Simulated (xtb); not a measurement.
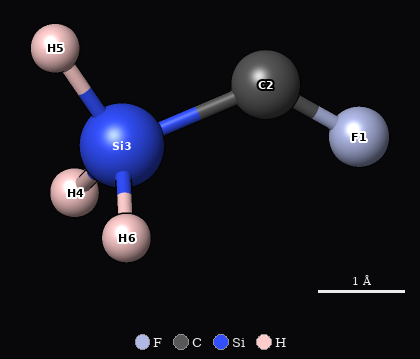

The structure as given in the input (ball-and-stick view, seen at a tilt; atoms are numbered from 1 in the order of the input). Bond lengths as drawn: C–F 1.32 Å, C–Si 1.84 Å and H–Si 1.46 to 1.47 Å.

CH3FSi: energy and gradient calculation

CH3FSi, multiplicity 3, SMILES F[C][SiH3], computed with GFN2-xTB (xtb 6.7.1).

The geometry comes from this level: GFN2-xTB.

The input (start.xyz)
```
6

F      0.224090    -1.972460     1.187430
C      0.716820    -1.061660     0.372510
Si    -0.092860     0.468300    -0.264490
H     -1.296310     0.138890    -1.040580
H      0.933630     1.077090    -1.098720
H     -0.485360     1.349840     0.843840
```

Launch command:
```bash
xtb start.xyz --chrg 0 --uhf 2 --grad --gfn2 | tee xtb.out
```

What the program printed
```
* xtb version 6.7.1
   ID    Z sym.   atoms
    1    9 F      1
    2    6 C      2
    3   14 Si     3
    4    1 H      4-6

           -------------------------------------------------
          |                Calculation Setup                |
           -------------------------------------------------

          program call               : xtb start.xyz --chrg 0 --uhf 2 --grad --gfn2
          coordinate file            : start.xyz
          omp threads                :                     1

           -------------------------------------------------
          |                 G F N 2 - x T B                 |
           -------------------------------------------------

      * Hamiltonian:
        H0-scaling (s, p, d)           1.850000    2.230000    2.230000
        zeta-weighting                 0.500000
      * Dispersion:
        s8                             2.700000
        a1                             0.520000
        a2                             5.000000
        s9                             5.000000
      * Repulsion:
        kExp                           1.500000    1.000000
        rExp                           1.000000
      * Coulomb:
        alpha                          2.000000
        third order                    shell-resolved
        anisotropic                    true
        a3                             3.000000
        a5                             4.000000
        cn-shift                       1.200000
        cn-exp                         4.000000
        max-rad                        5.000000

          ...................................................
          :                      SETUP                      :
          :.................................................:
          :  # basis functions                  21          :
          :  # atomic orbitals                  20          :
          :  # shells                           10          :
          :  # electrons                        18          :
          :  max. iterations                   250          :
          :  Hamiltonian                  GFN2-xTB          :
          :  restarted?                      false          :
          :  GBSA solvation                  false          :
          :  PC potential                    false          :
          :  electronic temp.          300.0000000     K    :
          :  accuracy                    1.0000000          :
          :  -> integral cutoff          0.2500000E+02      :
          :  -> integral neglect         0.1000000E-07      :
          :  -> SCF convergence          0.1000000E-05 Eh   :
          :  -> wf. convergence          0.1000000E-03 e    :
          :  Broyden damping             0.4000000          :
          :  net charge                          0          :
          :  unpaired electrons                  2          :
          ...................................................

 iter      E             dE          RMSdq      gap      omega  full diag
   1     -9.9839263 -0.998393E+01  0.604E+00    3.84       0.0  T
   2    -10.0121394 -0.282131E-01  0.315E+00    3.89       1.0  T
   3    -10.0136251 -0.148571E-02  0.168E+00    4.60       1.0  T
   4    -10.0158543 -0.222917E-02  0.929E-01    4.30       1.0  T
   5    -10.0157229  0.131389E-03  0.422E-01    4.36       1.0  T
   6    -10.0159540 -0.231132E-03  0.166E-01    4.30       1.0  T
   7    -10.0159649 -0.108396E-04  0.362E-02    4.28       1.1  T
   8    -10.0159663 -0.140281E-05  0.233E-02    4.28       1.8  T
   9    -10.0159667 -0.445007E-06  0.402E-03    4.28      10.2  T
  10    -10.0159667 -0.159978E-07  0.172E-03    4.28      23.8  T
  11    -10.0159668 -0.285010E-08  0.212E-04    4.28     192.5  T
  12    -10.0159668  0.250999E-11  0.112E-04    4.28     363.7  T

   *** convergence criteria satisfied after 12 iterations ***

         #    Occupation            Energy/Eh            Energy/eV
      -------------------------------------------------------------
         1        2.0000           -0.8452798             -23.0012
       ...           ...                  ...                  ...
         4        2.0000           -0.5456422             -14.8477
         5        2.0000           -0.5440761             -14.8051
         6        2.0000           -0.4794707             -13.0471
         7        2.0000           -0.4374989             -11.9050
         8        2.0000           -0.4330874             -11.7849
         9        1.0000           -0.3582590              -9.7487
        10        1.0000           -0.3376710              -9.1885 (HOMO)
        11                         -0.1804203              -4.9095 (LUMO)
        12                         -0.1712325              -4.6595
        13                         -0.1646892              -4.4814
        14                         -0.0787338              -2.1425
        15                         -0.0501661              -1.3651
       ...                                ...                  ...
        20                          0.6720817              18.2883
      -------------------------------------------------------------
                  HL-Gap            0.1572506 Eh            4.2790 eV
             Fermi-level           -0.3273594 Eh           -8.9079 eV

 transition dipole moment (au) for excitation:           9          10
     X       Y       Z
   0.0231   0.0354   0.0553  total (au/Debye):    0.070   0.177
 dE (eV)             :    0.560
 oscillator strength :  0.94054E-04

 SCC (total)                   0 d,  0 h,  0 min,  0.002 sec
 SCC setup                      ...        0 min,  0.000 sec (  2.111%)
 Dispersion                     ...        0 min,  0.000 sec (  0.934%)
 classical contributions        ...        0 min,  0.000 sec (  0.321%)
 integral evaluation            ...        0 min,  0.000 sec ( 15.367%)
 iterations                     ...        0 min,  0.001 sec ( 45.893%)
 molecular gradient             ...        0 min,  0.000 sec ( 19.782%)
 printout                       ...        0 min,  0.000 sec ( 15.335%)

         :::::::::::::::::::::::::::::::::::::::::::::::::::::
         ::                     SUMMARY                     ::
         :::::::::::::::::::::::::::::::::::::::::::::::::::::
         :: total energy              -9.957999492747 Eh    ::
         :: gradient norm              0.000101952444 Eh/a0 ::
         :: HOMO-LUMO gap              4.279007908509 eV    ::
         ::.................................................::
         :: SCC energy               -10.015966396286 Eh    ::
         :: -> isotropic ES            0.011112639445 Eh    ::
         :: -> anisotropic ES          0.002516846721 Eh    ::
         :: -> anisotropic XC          0.000306142629 Eh    ::
         :: -> dispersion             -0.002418811466 Eh    ::
         :: repulsion energy           0.057966903539 Eh    ::
         :: add. restraining           0.000000000000 Eh    ::
         :: total charge               0.000000000000 e     ::
         :::::::::::::::::::::::::::::::::::::::::::::::::::::

           -------------------------------------------------
          |                Property Printout                |
           -------------------------------------------------

    * Orbital Energies and Occupations

         #    Occupation            Energy/Eh            Energy/eV
      -------------------------------------------------------------
         1        2.0000           -0.8452798             -23.0012
         2        2.0000           -0.7238424             -19.6968
         3        2.0000           -0.5993834             -16.3101
         4        2.0000           -0.5456422             -14.8477
         5        2.0000           -0.5440761             -14.8051
         6        2.0000           -0.4794707             -13.0471
         7        2.0000           -0.4374989             -11.9050
         8        2.0000           -0.4330874             -11.7849
         9        1.0000           -0.3582590              -9.7487
        10        1.0000           -0.3376710              -9.1885 (HOMO)
        11                         -0.1804203              -4.9095 (LUMO)
        12                         -0.1712325              -4.6595
        13                         -0.1646892              -4.4814
        14                         -0.0787338              -2.1425
        15                         -0.0501661              -1.3651
        16                          0.1710597               4.6548
        17                          0.3974701              10.8157
        18                          0.6031076              16.4114
        19                          0.6700283              18.2324
        20                          0.6720817              18.2883
      -------------------------------------------------------------
                  HL-Gap            0.1572506 Eh            4.2790 eV
             Fermi-level           -0.3273594 Eh           -8.9079 eV

     #   Z          covCN         q      C6AA      α(0)
     1   9 F        0.786    -0.114    10.382     3.806
     2   6 C        1.666    -0.046    32.841     9.295
     3  14 Si       3.636     0.414    99.807    19.162
     4   1 H        0.917    -0.079     4.880     3.455
     5   1 H        0.920    -0.096     5.441     3.648
     6   1 H        0.917    -0.079     4.881     3.455

 Mol. C6AA /au·bohr⁶  :        644.631850
 Mol. C8AA /au·bohr⁸  :      22645.735736
 Mol. α(0) /au        :         42.821206

Wiberg/Mayer (AO) data.
largest (>0.10) Wiberg bond orders for each atom

 ---------------------------------------------------------------------------
     #   Z sym  total        # sym  WBO       # sym  WBO       # sym  WBO
 ---------------------------------------------------------------------------
     1   9 F    1.329 --     2 C    1.276
     2   6 C    2.577 --     1 F    1.276     3 Si   1.171
     3  14 Si   3.845 --     2 C    1.171     5 H    0.900     4 H    0.870
                             6 H    0.870
     4   1 H    0.992 --     3 Si   0.870
     5   1 H    0.991 --     3 Si   0.900
     6   1 H    0.992 --     3 Si   0.870
 ---------------------------------------------------------------------------

Topologies differ in total number of bonds
Writing topology from bond orders to xtbtopo.mol

molecular dipole:
                 x           y           z       tot (Debye)
 q only:       -0.087       0.463      -0.265
   full:       -0.275       0.444      -0.169       1.395
molecular quadrupole (traceless):
                xx          xy          yy          xz          yz          zz
 q only:        0.954       0.193      -1.186      -0.040       1.440       0.232
  q+dip:        0.849      -0.120      -1.036       0.321       1.633       0.186
   full:        0.560       0.285      -0.984       0.228       1.498       0.424

           -------------------------------------------------
          | TOTAL ENERGY               -9.957999492747 Eh   |
          | GRADIENT NORM               0.000101952444 Eh/α |
          | HOMO-LUMO GAP               4.279007908509 eV   |
           -------------------------------------------------

------------------------------------------------------------------------
------------------------------------------------------------------------
 total:
 *  cpu-time:     0 d,  0 h,  0 min,  0.008 sec
 * ratio c/w:     1.000 speedup
 SCF:
 *  cpu-time:     0 d,  0 h,  0 min,  0.002 sec
 * ratio c/w:     0.999 speedup
```

Standard error
```
normal termination of xtb
```

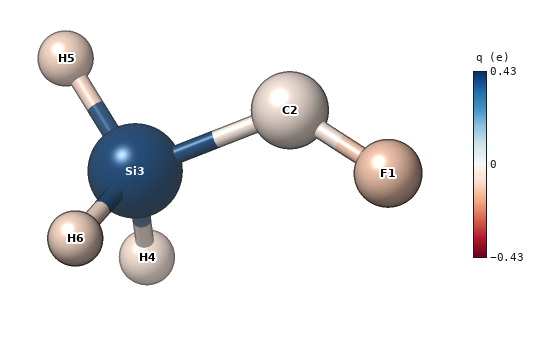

Mulliken charges, as the colour of each atom (ball-and-stick view, seen at a tilt; atoms are numbered from 1 in the order of the input). By element: F −0.11, C −0.05, Si +0.41 and H −0.10 to −0.08 e.

Summary

| quantity | value |
| --- | --- |
| outcome | converged |
| electrons treated | 18 |
| total energy | −9.957999 hartree |
| dispersion energy | −0.002419 hartree |
| basis functions | 21 |
| largest force | 0.003 eV/Å |
| dipole moment | 1.40 D |
| hardware | 1 thread of Intel Xeon (Granite Rapids), 120 GiB of memory available, shared host |
| peak memory | 0.068 GiB |
